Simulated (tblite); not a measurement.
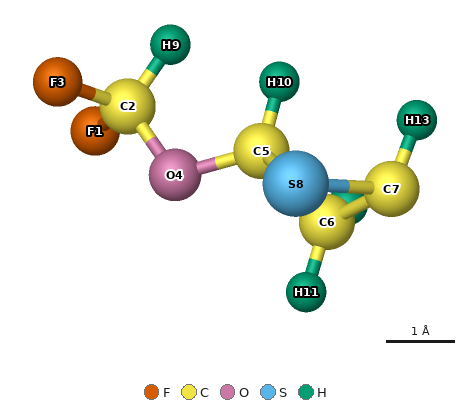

Figure 1. The structure as given in the input (ball-and-stick view, seen at a tilt; atoms are numbered from 1 in the order of the input).

Run report: C4H5F2OS, geometry relaxation (part 1 of 2)

The run: geometry relaxation of C4H5F2OS, multiplicity 2. Method and program: GFN2-xTB geometry optimisation, gas phase (tblite 0.8.0).

It belongs to a series of runs on one base structure; here: H removed from sp3 C.

Input
```
{"job": {"kind": "relax", "xc": "GFN2-xTB", "basis": "xTB"}, "charge": 0, "multiplicity": 2}
F      1.910700    -2.162800     0.611400
C      1.763200    -0.798100     0.615800
F      3.002400    -0.175600     0.568100
O      1.017300    -0.342000    -0.455400
C     -0.080700     0.402300    -0.081900
C     -1.326100    -0.159900    -0.784800
C     -1.942400     1.203400    -0.551300
S     -0.326600     1.942600    -1.015200
H      1.310000    -0.450100     1.579600
H     -0.194300     0.527900     0.998500
H     -1.188900    -0.365300    -1.860200
H     -1.782300    -0.961900    -0.183900
H     -2.166800     1.340100     0.541600
```

The first line tells a small driver script what to run in tblite; the rest is the geometry in Å.

Machine: 1 CPU thread, shared host.

Launched with:
```bash
OMP_NUM_THREADS=1 python <driver script> task.json out
```

Output
```
step      E/eV     max force
  0    -755.29984    2.545
  1    -755.57467    1.145
  2    -755.74950    0.942
  3    -755.85028    0.898
  4    -755.94609    0.862
  5    -755.99325    0.786
  6    -756.04373    0.691
  7    -756.09885    0.688
  8    -756.15344    0.752
  9    -756.20237    0.769
 10    -756.24050    0.629
 11    -756.27207    0.485
 12    -756.31416    0.527
 13    -756.36049    0.576
 14    -756.39399    0.478
 15    -756.41586    0.428
 16    -756.43534    0.432
 17    -756.43649    1.409
 18    -756.47593    0.858
 19    -756.50235    0.499
 20    -756.55063    0.622
 21    -756.58181    0.490
 22    -756.60922    0.423
 23    -756.62692    0.393
 24    -756.63420    0.621
 25    -756.65186    0.361
 26    -756.66033    0.299
 27    -756.67357    0.221
 28    -756.68115    0.185
 29    -756.68869    0.190
 30    -756.69266    0.167
 31    -756.69525    0.144
 32    -756.69705    0.123
 33    -756.69866    0.123
 34    -756.69994    0.107
 35    -756.70108    0.098
 36    -756.70218    0.090
 37    -756.70330    0.084
 38    -756.70453    0.089
 39    -756.70576    0.106
 40    -756.70701    0.124
 41    -756.70825    0.116
 42    -756.70944    0.081
 43    -756.71045    0.085
 44    -756.71112    0.077
 45    -756.71149    0.053
 46    -756.71177    0.064
 47    -756.71209    0.051
 48    -756.71251    0.055
 49    -756.71297    0.049
 50    -756.71342    0.048
 51    -756.71393    0.069
 52    -756.71439    0.066
 53    -756.71480    0.069
 54    -756.71520    0.073
 55    -756.71575    0.070
 56    -756.71670    0.126
 57    -756.71838    0.189
 58    -756.72138    0.260
 59    -756.72592    0.314
 60    -756.73287    0.216
 61    -756.73843    0.305
 62    -756.73462    0.519
 63    -756.74706    0.179
 64    -756.75002    0.155
 65    -756.75557    0.217
 66    -756.75949    0.130
 67    -756.76140    0.264
 68    -756.76380    0.116
 69    -756.76544    0.068
 70    -756.76705    0.072
 71    -756.76782    0.078
 72    -756.76868    0.095
 73    -756.76935    0.074
 74    -756.76993    0.054
 75    -756.77036    0.042
 76    -756.77060    0.045
 77    -756.77075    0.032
 78    -756.77089    0.031
 79    -756.77107    0.036
 80    -756.77135    0.045
 81    -756.77168    0.046
 82    -756.77195    0.036
 83    -756.77212    0.027
 84    -756.77224    0.033
 85    -756.77234    0.032
 86    -756.77247    0.036
 87    -756.77266    0.032
 88    -756.77292    0.042
 89    -756.77323    0.043
 90    -756.77360    0.052
 91    -756.77413    0.070
 92    -756.77529    0.098
 93    -756.77693    0.230
 94    -756.77952    0.249
 95    -756.78474    0.322
 96    -756.78567    0.234
 97    -756.79160    0.301
 98    -756.79442    0.252
 99    -756.79915    0.214
100    -756.80370    0.373
101    -756.80449    0.253
102    -756.81214    0.160
103    -756.81496    0.366
104    -756.81800    0.227
105    -756.82229    0.204
106    -756.82548    0.275
107    -756.82862    0.091
108    -756.82806    0.277
109    -756.83210    0.058
110    -756.83299    0.077
111    -756.83355    0.118
112    -756.83385    0.053
113    -756.83402    0.033
114    -756.83421    0.034
115    -756.83441    0.037
116    -756.83472    0.055
117    -756.83513    0.058
118    -756.83563    0.066
119    -756.83610    0.070
120    -756.83664    0.078
121    -756.83716    0.082
122    -756.83873    0.111
123    -756.84019    0.123
124    -756.84234    0.135
125    -756.84460    0.115
126    -756.84603    0.096
127    -756.84690    0.064
128    -756.84741    0.069
129    -756.84784    0.058
130    -756.84810    0.048
131    -756.84833    0.033
132    -756.84848    0.032
133    -756.84860    0.024
134    -756.84867    0.015
135    -756.84870    0.008
```

Trajectory as extended XYZ (Å, eV, eV/Å), 36 of the 136 frames kept, from step=0 to step=135
```
13
Properties=species:S:1:pos:R:3:forces:R:3 step=0 energy=-755.29984
F     1.9107   -2.1628    0.6114    0.0900   1.6230  -0.1140
C     1.7632   -0.7981    0.6158    0.4280   0.6690  -0.5260
F     3.0024   -0.1756    0.5681   -0.7820  -1.1420   0.0220
O     1.0173   -0.3420   -0.4554    1.7760  -1.0890   1.4610
C    -0.0807    0.4023   -0.0819   -0.3590  -0.5250  -2.0380
C    -1.3261   -0.1599   -0.7848   -1.3820  -0.0620   1.4650
C    -1.9424    1.2034   -0.5513    0.6120   0.0210   0.3060
S    -0.3266    1.9426   -1.0152   -0.5120   0.9680   0.9520
H     1.3100   -0.4501    1.5796    0.2980  -0.6210  -0.1910
H    -0.1943    0.5279    0.9985    0.0760   0.0570  -0.1900
H    -1.1889   -0.3653   -1.8602    0.1060  -0.1420   0.8250
H    -1.7823   -0.9619   -0.1839   -0.0230  -0.1750  -0.6860
H    -2.1668    1.3401    0.5416   -0.3280   0.4180  -1.2860
13
Properties=species:S:1:pos:R:3:forces:R:3 step=4 energy=-755.94609
F     1.9371   -2.0828    0.6046    0.1410  -0.5880   0.0750
C     1.7910   -0.7553    0.6323    0.1640  -0.2100  -0.2280
F     3.0243   -0.2496    0.5748    0.4240   0.1990   0.1290
O     1.0791   -0.3774   -0.4406    0.0440   0.1950  -0.2660
C    -0.0690    0.3446   -0.1722    0.0320   0.2180   0.2300
C    -1.3833   -0.1628   -0.7249    0.3020  -0.0580   0.0090
C    -1.9146    1.2260   -0.5569   -0.4090  -0.0250  -0.0920
S    -0.3673    2.0223   -0.9108    0.2010  -0.1240   0.2860
H     1.3292   -0.4969    1.5967    0.0370   0.1630   0.2240
H    -0.1718    0.5216    0.9093    0.1950  -0.1070  -0.0470
H    -1.2008   -0.3856   -1.7659   -0.2100  -0.2360  -0.3560
H    -1.8214   -1.0161   -0.2166   -0.2200   0.0740   0.0900
H    -2.2368    1.4123    0.4526   -0.7010   0.4980  -0.0540
13
Properties=species:S:1:pos:R:3:forces:R:3 step=8 energy=-756.15344
F     1.9836   -2.1246    0.6112    0.0070   0.3440  -0.1100
C     1.8459   -0.7776    0.6196    0.0330   0.0630   0.0810
F     3.0998   -0.2683    0.6050   -0.3280  -0.1940  -0.0520
O     1.1402   -0.3596   -0.4678    0.1670  -0.0570   0.3690
C    -0.0421    0.3364   -0.1862    0.0010  -0.3020   0.1910
C    -1.3823   -0.1686   -0.7104   -0.2480   0.1700  -0.0520
C    -1.9529    1.2318   -0.5702    0.3800   0.0720   0.1980
S    -0.3720    2.0395   -0.7881   -0.2580  -0.0620  -0.1460
H     1.3741   -0.5015    1.6077    0.2800  -0.1080  -0.5200
H    -0.1140    0.4912    0.8852    0.0110  -0.2090   0.4730
H    -1.2607   -0.4426   -1.7656   -0.0970   0.1510   0.1160
H    -1.8800   -1.0139   -0.2119    0.2310   0.3840   0.1360
H    -2.4438    1.5581    0.3538   -0.1790  -0.2510  -0.6860
13
Properties=species:S:1:pos:R:3:forces:R:3 step=12 energy=-756.31416
F     2.0253   -2.1265    0.5887   -0.0140  -0.1950  -0.1740
C     1.8983   -0.7888    0.6064   -0.0070   0.0450  -0.0990
F     3.1442   -0.3038    0.6112    0.2800   0.1100  -0.2420
O     1.1854   -0.3446   -0.4519   -0.3060  -0.0100  -0.2060
C    -0.0256    0.2934   -0.1425   -0.0790   0.3690   0.0700
C    -1.3965   -0.1433   -0.6948    0.2120  -0.1000   0.2190
C    -1.9308    1.2505   -0.5676   -0.2650   0.0110  -0.2070
S    -0.3916    2.0389   -0.7088    0.4920   0.0580   0.1810
H     1.4445   -0.5152    1.5644   -0.1510   0.0420   0.4550
H    -0.0731    0.4117    0.9495   -0.2070  -0.1580  -0.0630
H    -1.3280   -0.4494   -1.7456    0.1310   0.1450   0.1100
H    -1.8945   -0.9450   -0.1611   -0.1050  -0.1240   0.2720
H    -2.6621    1.6227    0.1342    0.0200  -0.1920  -0.3160
13
Properties=species:S:1:pos:R:3:forces:R:3 step=15 energy=-756.41586
F     2.0519   -2.1256    0.5350   -0.0590  -0.0600  -0.0690
C     1.9316   -0.7824    0.5885   -0.0740  -0.1320  -0.0080
F     3.1992   -0.3267    0.5673   -0.3150   0.1520  -0.2470
O     1.1715   -0.3396   -0.4484    0.0760   0.0350   0.1900
C    -0.0272    0.2945   -0.0908   -0.0010   0.2010  -0.0100
C    -1.3927   -0.1254   -0.6435   -0.0840  -0.0520  -0.0110
C    -1.9160    1.2730   -0.5944    0.0650  -0.0790  -0.1030
S    -0.3549    2.0492   -0.6267   -0.0500  -0.0390   0.3590
H     1.4874   -0.5305    1.5783    0.2120  -0.0240  -0.0670
H    -0.0821    0.3174    1.0034   -0.1450   0.1330   0.0350
H    -1.3534   -0.4205   -1.6931    0.2680  -0.2900  -0.0070
H    -1.9072   -0.8995   -0.0741   -0.0480  -0.0240   0.0430
H    -2.8125    1.6167   -0.1192    0.1550   0.1770  -0.1040
13
Properties=species:S:1:pos:R:3:forces:R:3 step=19 energy=-756.50235
F     2.0560   -2.1379    0.4901   -0.0250   0.0630  -0.0060
C     1.9355   -0.7959    0.5770   -0.0290   0.0620  -0.0320
F     3.1857   -0.3116    0.4931    0.0040   0.0090  -0.1020
O     1.1589   -0.3261   -0.4257   -0.2100   0.0850  -0.0480
C    -0.0340    0.3133   -0.0527   -0.1220  -0.3870   0.2360
C    -1.3942   -0.1252   -0.6165    0.0810   0.0060  -0.1630
C    -1.9016    1.2769   -0.6311   -0.1960   0.1610   0.1060
S    -0.3440    2.0613   -0.5166   -0.3030   0.1200   0.0440
H     1.5442   -0.5464    1.5872    0.0900  -0.1110  -0.0430
H    -0.1154    0.2888    1.0360    0.0290   0.0970   0.2310
H    -1.3143   -0.4594   -1.6555    0.1430  -0.3150   0.1040
H    -1.9232   -0.8801   -0.0189    0.0690   0.1670  -0.1610
H    -2.8579    1.6429   -0.2840    0.4690   0.0420  -0.1660
13
Properties=species:S:1:pos:R:3:forces:R:3 step=23 energy=-756.62692
F     2.0472   -2.1340    0.3873    0.0580   0.0950  -0.0380
C     1.9344   -0.7939    0.5332    0.0990   0.0470   0.0090
F     3.1536   -0.2798    0.3044    0.1410  -0.1200   0.0770
O     1.0670   -0.2996   -0.3738    0.0330  -0.0660   0.1630
C    -0.0916    0.3025    0.0931    0.0410   0.2960   0.0280
C    -1.3816   -0.1159   -0.5892   -0.1230   0.0580   0.1030
C    -1.8631    1.2904   -0.7216    0.1930  -0.1730  -0.1250
S    -0.3818    2.0982   -0.3049   -0.1140  -0.1550  -0.0150
H     1.6678   -0.6042    1.5968    0.0160   0.0430  -0.1800
H    -0.1882    0.2479    1.1807    0.1710  -0.1320   0.0850
H    -1.1838   -0.5992   -1.5539   -0.0550   0.0440   0.1090
H    -1.9401   -0.8001    0.0523   -0.3390  -0.0570  -0.1910
H    -2.8441    1.6881   -0.6223   -0.1200   0.1200  -0.0250
13
Properties=species:S:1:pos:R:3:forces:R:3 step=27 energy=-756.67357
F     2.0660   -2.1221    0.3505    0.0080  -0.1060  -0.0480
C     1.9604   -0.7867    0.5177   -0.0220  -0.0180  -0.0580
F     3.1886   -0.2983    0.2720   -0.0770   0.0600  -0.0100
O     1.0531   -0.2895   -0.3473    0.0960   0.1620  -0.1150
C    -0.1051    0.3139    0.1468   -0.0860  -0.1790   0.0380
C    -1.3969   -0.1063   -0.5603   -0.0300  -0.1430   0.0160
C    -1.8649    1.2919   -0.7586    0.0850   0.0020  -0.0160
S    -0.4224    2.0972   -0.2359    0.0740   0.0220  -0.0120
H     1.7126   -0.6129    1.5788    0.0420   0.1040   0.1320
H    -0.1643    0.2048    1.2343   -0.0010  -0.0050   0.0490
H    -1.1719   -0.6330   -1.4969    0.0110   0.1220   0.0180
H    -2.0146   -0.7790    0.0397   -0.1660   0.0460   0.0340
H    -2.8449    1.7205   -0.7586    0.0660  -0.0670  -0.0290
13
Properties=species:S:1:pos:R:3:forces:R:3 step=31 energy=-756.69525
F     2.0670   -2.1193    0.2952   -0.0870   0.1100   0.0310
C     1.9639   -0.7827    0.4963    0.0110   0.0590   0.0320
F     3.1785   -0.2882    0.2032   -0.0050   0.0360   0.0010
O     1.0312   -0.2541   -0.3220    0.0070  -0.0050   0.0430
C    -0.1360    0.3010    0.2187    0.0450  -0.0150  -0.0290
C    -1.4091   -0.1119   -0.5272    0.0170   0.0100  -0.0140
C    -1.8311    1.2876   -0.8069    0.0250  -0.0160   0.0520
S    -0.4399    2.0938   -0.1645    0.0430  -0.0980   0.0510
H     1.7708   -0.6136    1.5765    0.0250  -0.0430  -0.0710
H    -0.1755    0.1670    1.3058   -0.0120  -0.0140  -0.0560
H    -1.1297   -0.6531   -1.4373   -0.0810  -0.0620  -0.0080
H    -2.0892   -0.7409    0.0553   -0.0290   0.0450  -0.0230
H    -2.8052    1.7149   -0.9108    0.0420  -0.0070  -0.0100
13
Properties=species:S:1:pos:R:3:forces:R:3 step=35 energy=-756.70108
F     2.0518   -2.1034    0.2826    0.0320  -0.0570  -0.0060
C     1.9681   -0.7691    0.4911    0.0040  -0.0080  -0.0160
F     3.1773   -0.2758    0.1801    0.0220   0.0080   0.0000
O     1.0270   -0.2404   -0.3126    0.0110   0.0190  -0.0480
C    -0.1427    0.2902    0.2369   -0.0340   0.0010  -0.0050
C    -1.4119   -0.1167   -0.5212   -0.0230  -0.0030  -0.0250
C    -1.8137    1.2844   -0.8143   -0.0090   0.0380   0.0010
S    -0.4390    2.0801   -0.1272   -0.0150   0.0650   0.0020
H     1.7951   -0.6186    1.5720   -0.0150   0.0690   0.0680
H    -0.1807    0.1505    1.3211   -0.0160  -0.0860   0.0090
H    -1.1328   -0.6782   -1.4190   -0.0690  -0.0350  -0.0160
H    -2.1219   -0.7193    0.0533    0.0320   0.0010   0.0310
H    -2.7812    1.7169   -0.9605    0.0790  -0.0130   0.0040
13
Properties=species:S:1:pos:R:3:forces:R:3 step=39 energy=-756.70576
F     2.0516   -2.0991    0.2833    0.0470   0.0600   0.0370
C     1.9748   -0.7612    0.4902   -0.0230   0.0010   0.0210
F     3.1865   -0.2707    0.1804   -0.0500  -0.0420   0.0030
O     1.0355   -0.2298   -0.3180   -0.0090  -0.0160   0.0530
C    -0.1439    0.2810    0.2351    0.0220  -0.0190  -0.0090
C    -1.4180   -0.1172   -0.5241    0.0070   0.0100   0.0050
C    -1.8044    1.2893   -0.8115   -0.0010  -0.0100  -0.0310
S    -0.4350    2.0799   -0.1076   -0.0680  -0.0720   0.0270
H     1.8018   -0.6030    1.5760   -0.0010   0.0130  -0.1050
H    -0.1831    0.1140    1.3178   -0.0170  -0.0200  -0.0590
H    -1.1709   -0.6964   -1.4211    0.0080   0.0360   0.0120
H    -2.1316   -0.7061    0.0621    0.0370   0.0230   0.0440
H    -2.7677    1.7197   -0.9804    0.0470   0.0370   0.0030
13
Properties=species:S:1:pos:R:3:forces:R:3 step=42 energy=-756.70944
F     2.0577   -2.0866    0.2757   -0.0210  -0.0560   0.0520
C     1.9767   -0.7513    0.4851    0.0270  -0.0020  -0.0340
F     3.1839   -0.2681    0.1573    0.0460   0.0640  -0.0150
O     1.0304   -0.2187   -0.3108   -0.0180  -0.0340  -0.0520
C    -0.1526    0.2698    0.2500   -0.0120  -0.0060  -0.0130
C    -1.4235   -0.1172   -0.5198    0.0110  -0.0270   0.0020
C    -1.7866    1.2910   -0.8283    0.0380  -0.0280  -0.0060
S    -0.4457    2.0725   -0.0629   -0.0640  -0.0410   0.0280
H     1.8202   -0.5896    1.5687   -0.0290   0.0050   0.0120
H    -0.1968    0.0699    1.3254    0.0040   0.0130   0.0010
H    -1.1873   -0.7183   -1.4057    0.0070   0.0440   0.0340
H    -2.1433   -0.6817    0.0841    0.0090   0.0230  -0.0120
H    -2.7375    1.7289   -1.0365    0.0020   0.0460   0.0030
13
Properties=species:S:1:pos:R:3:forces:R:3 step=46 energy=-756.71177
F     2.0591   -2.0820    0.2779    0.0120   0.0220   0.0240
C     1.9820   -0.7427    0.4763   -0.0140   0.0000   0.0060
F     3.1851   -0.2561    0.1345   -0.0280  -0.0010  -0.0090
O     1.0245   -0.2149   -0.3119   -0.0150  -0.0370   0.0000
C    -0.1611    0.2572    0.2621    0.0180  -0.0120   0.0110
C    -1.4283   -0.1208   -0.5165    0.0000   0.0210   0.0050
C    -1.7689    1.2889   -0.8450    0.0060   0.0080  -0.0120
S    -0.4658    2.0622   -0.0159    0.0510   0.0230   0.0320
H     1.8337   -0.5778    1.5620   -0.0080   0.0200  -0.0260
H    -0.2044    0.0378    1.3332    0.0270  -0.0120   0.0080
H    -1.1962   -0.7379   -1.3886    0.0100  -0.0030  -0.0300
H    -2.1595   -0.6600    0.0944   -0.0240  -0.0140  -0.0030
H    -2.7045    1.7465   -1.0801   -0.0340  -0.0150  -0.0060
13
Properties=species:S:1:pos:R:3:forces:R:3 step=50 energy=-756.71342
F     2.0644   -2.0811    0.2965    0.0430  -0.0110   0.0000
C     1.9807   -0.7407    0.4742   -0.0170   0.0020   0.0020
F     3.1805   -0.2487    0.1315   -0.0040  -0.0120  -0.0240
O     1.0195   -0.2314   -0.3210   -0.0280   0.0010   0.0090
C    -0.1581    0.2496    0.2600   -0.0370   0.0050  -0.0070
C    -1.4293   -0.1178   -0.5169    0.0030  -0.0200  -0.0180
C    -1.7622    1.2935   -0.8459    0.0040   0.0020   0.0380
S    -0.4606    2.0602   -0.0030    0.0130  -0.0300  -0.0110
H     1.8250   -0.5625    1.5549    0.0090   0.0320   0.0340
H    -0.1965    0.0242    1.3306    0.0060  -0.0040  -0.0090
H    -1.2039   -0.7305   -1.3953    0.0090  -0.0110   0.0210
H    -2.1611   -0.6573    0.0961    0.0000   0.0210  -0.0430
H    -2.7027    1.7431   -1.0795   -0.0010   0.0250   0.0090
13
Properties=species:S:1:pos:R:3:forces:R:3 step=54 energy=-756.71520
F     2.0791   -2.0751    0.3143   -0.0050   0.0130   0.0120
C     1.9783   -0.7324    0.4695    0.0350   0.0020   0.0130
F     3.1706   -0.2371    0.1066    0.0060   0.0180  -0.0230
O     1.0047   -0.2452   -0.3247    0.0210  -0.0350   0.0180
C    -0.1675    0.2333    0.2682    0.0230  -0.0260   0.0100
C    -1.4343   -0.1193   -0.5199   -0.0120   0.0180   0.0150
C    -1.7443    1.2973   -0.8492   -0.0280   0.0060  -0.0110
S    -0.4614    2.0469    0.0347    0.0200   0.0070  -0.0310
H     1.8306   -0.5329    1.5491    0.0220  -0.0010  -0.0090
H    -0.1917   -0.0074    1.3352   -0.0690  -0.0230   0.0090
H    -1.2096   -0.7444   -1.3889    0.0070   0.0150  -0.0110
H    -2.1826   -0.6395    0.0869   -0.0190  -0.0190   0.0020
H    -2.6761    1.7564   -1.0996   -0.0020   0.0240   0.0070
13
Properties=species:S:1:pos:R:3:forces:R:3 step=58 energy=-756.72138
F     2.1345   -2.0537    0.3933    0.0460   0.1050   0.1140
C     1.9879   -0.7068    0.4680   -0.0380  -0.0130  -0.0720
F     3.1408   -0.1893    0.0184   -0.0100  -0.0190   0.0880
O     0.9667   -0.3239   -0.3289   -0.0360  -0.0110   0.1580
C    -0.1879    0.1697    0.2834   -0.0810   0.0210   0.0060
C    -1.4547   -0.1159   -0.5297    0.0050  -0.0420   0.0140
C    -1.7046    1.3149   -0.8437    0.0290  -0.0470  -0.0560
S    -0.4298    2.0003    0.0979    0.0700   0.0290   0.0440
H     1.8535   -0.4287    1.5380    0.1390  -0.0940  -0.1980
H    -0.2339   -0.1192    1.3390   -0.0180   0.0420  -0.0290
H    -1.2281   -0.7529   -1.3879   -0.0540   0.0420  -0.1020
H    -2.2401   -0.6032    0.0556   -0.0130  -0.0600   0.0340
H    -2.6087    1.8093   -1.1210   -0.0390   0.0480  -0.0010
13
Properties=species:S:1:pos:R:3:forces:R:3 step=62 energy=-756.73462
F     2.2585   -2.0021    0.5890    0.1040  -0.3570  -0.0520
C     1.9876   -0.6916    0.4722    0.1360   0.0850   0.1550
F     3.0776   -0.1334   -0.0689    0.1770   0.0590  -0.2510
O     0.9072   -0.5108   -0.3005   -0.2340  -0.0150  -0.4130
C    -0.2175    0.0857    0.2697    0.0390  -0.0470   0.0470
C    -1.4790   -0.1120   -0.5670   -0.1310  -0.0060  -0.0460
C    -1.6884    1.3426   -0.7995    0.1760   0.1130   0.0580
S    -0.3131    1.9283    0.0915   -0.2280  -0.0520  -0.0560
H     1.8878   -0.2886    1.4826   -0.0880   0.1890   0.4750
H    -0.3169   -0.2141    1.3151   -0.0340   0.1190   0.1380
H    -1.2414   -0.6856   -1.4691   -0.1280   0.0290  -0.0070
H    -2.2866   -0.6180   -0.0232    0.0740  -0.0370  -0.0930
H    -2.5801    1.9000   -1.0095    0.1380  -0.0790   0.0450
```

Run time: the GFN2-xTB geometry optimisation behind this (13 atoms in its input) needed 1.3 s of wall time on one thread of Arm Neoverse N1, with a peak memory of 0.18 GiB. The machine was shared with other jobs, which can slow a run.
